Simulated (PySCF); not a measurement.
**Single-point calculation of C₂H₃F₂Si**

System: C₂H₃F₂Si, multiplicity 2, SMILES [CH]=C[SiH](F)F.
Method: wB97M-V/cc-pVDZ, UKS (PySCF 2.14.0).

The geometry comes from this level: PBE0-D4/def2-TZVP.

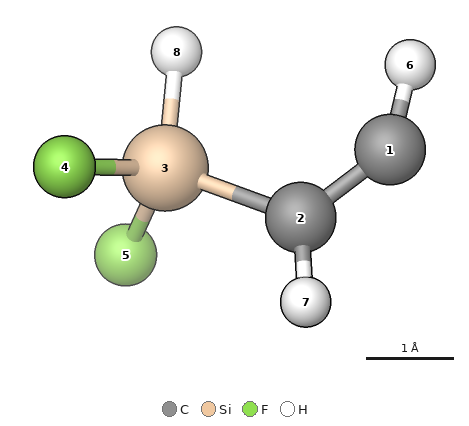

Fig. 1: The input geometry (ball-and-stick view, seen at a tilt; atoms are numbered from 1 in the order of the input). Bond lengths as drawn: C–C 1.31 Å, C–H 1.08 to 1.09 Å, C–Si 1.85 Å, F–Si 1.59 Å and H–Si 1.47 Å.

The input (job.py)
```python
from pyscf import gto, dft

mol = gto.M(
    atom=[
    ('C', (0.855200, 0.475100, 1.494400)),
    ('C', (0.948700, 0.119800, 0.241900)),
    ('Si', (-0.602400, -0.240700, -0.691900)),
    ('F', (-0.572000, -1.723000, -1.260300)),
    ('F', (-0.719900, 0.713400, -1.955600)),
    ('H', (0.063700, 0.635800, 2.215100)),
    ('H', (1.921500, 0.036900, -0.245900)),
    ('H', (-1.802600, -0.074200, 0.146400)),
],
    verbose=3,
    max_memory=1860,
    basis='cc-pvdz',
    spin=1,
    charge=0,
)

mf = dft.UKS(mol, xc='wb97m-v')
mf.conv_tol = 1e-10
mf.nlcgrids.level = 1
mf.grids.level = 5
mf.kernel()
if not mf.converged:
    mf = mf.newton().run(mf.mo_coeff, mf.mo_occ)

e_final = mf.e_tot
print('Final energy', e_final)
```

Machine: 1 thread of Arm Neoverse V2, 112 GiB of memory available, shared host.

Run as:
```bash
OMP_NUM_THREADS=1 python job.py
```

Log
```
WARN: HOMO -0.156378366848452 >= LUMO -0.15637836684845

converged SCF energy = -567.110871034705  <S^2> = 0.76142495  2S+1 = 2.0113925
Final energy -567.1108710347052
```

Results in brief

- outcome: converged
- total energy: −567.110871 hartree
- basis functions: 89
- ⟨S²⟩: 0.761
- dipole moment: 1.73 D
- wall time: 2.8 min
- peak memory: 0.53 GiB
